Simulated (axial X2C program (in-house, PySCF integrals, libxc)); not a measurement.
# RaO⁺: relativistic diatomic calculation

RaO⁺, single determinant with Ω = 1/2. Computed at this level: PBE0, two-component X2C with atomic mean-field Coulomb and Gaunt terms, Ra dyall-cv3z, O dyall-av3z (cores contracted) (axial X2C program (in-house, PySCF integrals, libxc)).

Log:
```
two-component X2C + atomic mean field  PBE0
basis functions 233  fitting functions 1221  grid points 5080
iter        total energy     max residual
   1     -25074.348338137     3.99e-05
   2     -25074.348338137     7.77e-06
converged
one-electron -34418.39946005  Coulomb 9651.74055556  exact exchange -112.31394401  xc functional -344.00597943  nuclear repulsion 174.65576957  atomic mean-field constant -26.02527977
```

The points of the curve:

| R (Å) | E (hartree) | dipole (D; origin at the first atom, positive when the second is positive) | highest filled (eV) | lowest empty (eV) |
| --- | --- | --- | --- | --- |
| 2.005 | −25074.343243 | −4.37 | −13.02 | −8.27 |
| 2.069 | −25074.347246 | −4.73 | −12.68 | −8.08 |
| 2.133 | −25074.348338 | −5.09 | −12.35 | −7.90 |
| 2.208 | −25074.346731 | −5.53 | −11.98 | −7.69 |
| 2.282 | −25074.342767 | −5.97 | −11.63 | −7.50 |
| 2.378 | −25074.335186 | −6.52 | −11.22 | −7.29 |

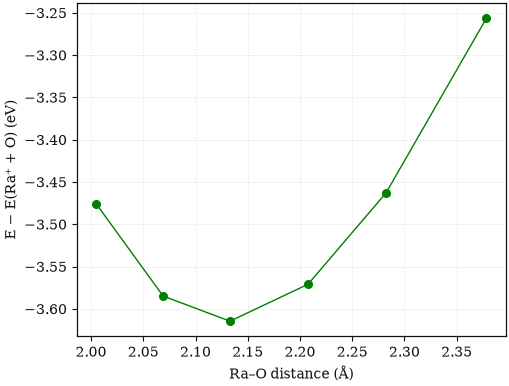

**Figure 1.** Energy at 6 bond lengths, for one set of occupations held fixed; the line joins the points. A polynomial of degree 4 through 6 points gives rₑ = 2.129 Å, ωₑ = 531.4 cm⁻¹, ωₑxₑ = 1.7 cm⁻¹ and Bₑ = 0.2490 cm⁻¹. The minimum lies 3.61 eV below Ra⁺ + O, each computed as one determinant at the same level.

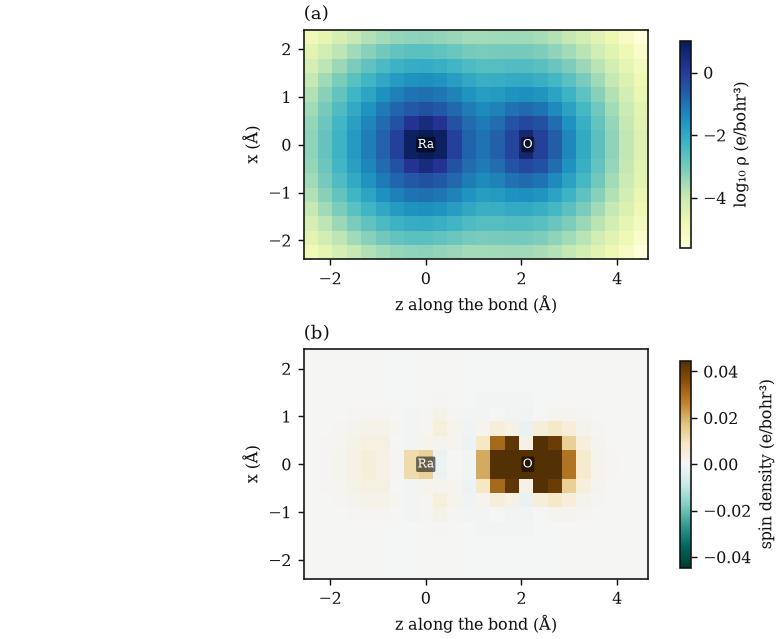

**Figure 2.** (a) electron density on a logarithmic scale; (b) spin density, in a plane that holds the axis, at 2.13 Å, on points 0.3 Å apart (one half computed, the other mirrored); the structure near the nuclei is finer than these points.

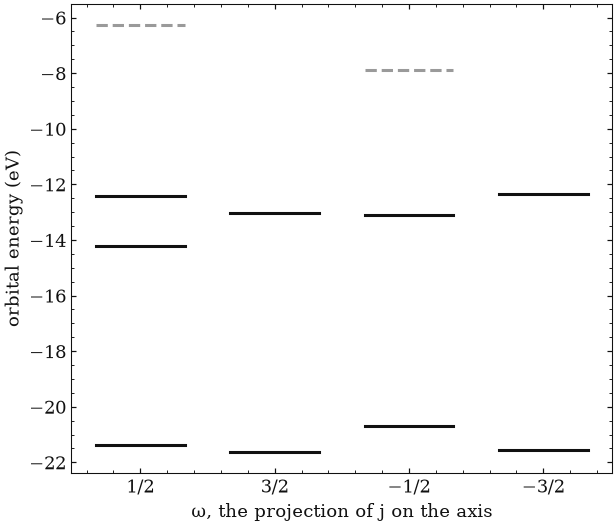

**Figure 3.** Orbital energies near the frontier at 2.13 Å, filled (solid) and empty (dashed). The highest filled spinor (−3/2; 84 % O p, 9 % Ra d) lies at −12.35 eV, the lowest empty one (−1/2; 69 % O p, 16 % Ra d) at −7.90 eV.

Input:
```
{"zs": [88, 8], "q": 1, "bas": ["dyall-cv3z", "dyall-av3z"], "levels": ["PBE0", "HF", "B3LYP"], "cc": true, "r0": 2.3, "thr": -2.0, "nmax": 90, "npts": 10, "nst": 2, "ntry": 6}
```

The line is the task of a batch: nuclear charges, charge, bases, the levels to run, a first guess of the distance and further settings. This report covers PBE0 with spin-orbit coupling. The log is that of the reference distance 2.133 Å, started from orbitals converged before.

The run was one of a batch that the task file lists, launched with:
```bash
python <driver script> task.json out
```

Results in brief:

| quantity | value |
| --- | --- |
| outcome | converged |
| bond length rₑ | 2.129 Å |
| ωₑ | 531.4 cm⁻¹ |
| energy at the minimum | −25074.34834 hartree |
| depth below the fragments | 3.61 eV |
| hardware | 1 thread of Arm Neoverse V1, 24 GiB of memory available, shared host |
| wall time | 13 s |
| peak memory | 1 GiB |

Notes:

Caveats: 6 of the 10 points asked for were kept.
